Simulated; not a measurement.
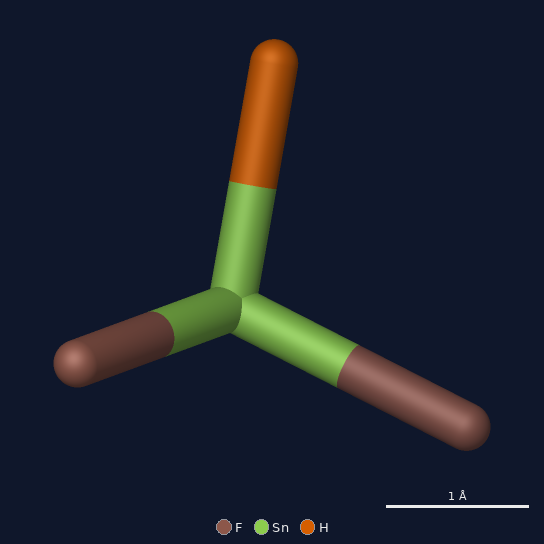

The picture shows the input geometry.

Input:

```yaml
crystal:
  periodic: [false, false, false]
  atoms:
    - {symbol: F, position_ang: [0.674189, -1.225618, 1.047166]}
    - {symbol: Sn, position_ang: [-0.535166, -0.042202, 0.141592]}
    - {symbol: F, position_ang: [0.344708, 1.651089, 0.345715]}
    - {symbol: H, position_ang: [-0.428231, -0.443568, -1.554673]}
basis:
  gaussian: {orbitals: def2-SVP}
magnetization: {spin_polarized: true, initial_magnetization: 1}
hamiltonian: {xc: {name: revPBE}}
md: {timestep: 0.5 fs, n_steps: 50, ensemble: nvt_nose_hoover, temperature: 300, initial_velocities: maxwell_boltzmann, seed: 80}
```

Command:

```sh
dft run in.yaml --threads 2 --pin off --events-out ev --progress --plain --max-ram 32768MiB --backend cpu
```

What the program printed (its end):

```
mean field -11276.76344102 eV, -414.4134127928 hartree, gradient 6.2e-5 eV, S^2 0.753922; 1 other end points of the search recorded, 0 dependent functions left out
the calculation of the forces begins
reference -11276.76348359 eV, -414.4134143572 hartree; 21, 20 occupied and 38, 39 virtual orbitals, 645 factors
md step    50: t =    25.00 fs  T =   175.5 K  F+E_penalty+E_count = -11276.76344102 eV  E_kin = 0.045360 eV  conserved = -11276.71701567 eV  (29 SCF iters)
Total energy: -11276.76348359 eV, -414.4134143572 hartree
Atom 0 at     0.760637    -1.242480     1.117410 Å, force    -0.696647     0.464286    -0.682008 eV/Å
Atom 1 at    -0.559611    -0.051063     0.125286 Å, force     1.136448     0.529234     0.753817 eV/Å
Atom 2 at     0.423163     1.715926     0.383649 Å, force    -0.607473    -0.921728    -0.237168 eV/Å
Atom 3 at    -0.657417    -0.304279    -1.673274 Å, force     0.167672    -0.071792     0.165359 eV/Å
Dipole moment:    -0.641367    -0.180818    -0.335956 e Å
```

The run converged.

Cost: the run behind this (4 atoms in its input) needed 70 s of wall time on 2 threads (processor not recorded). The program was a development build.
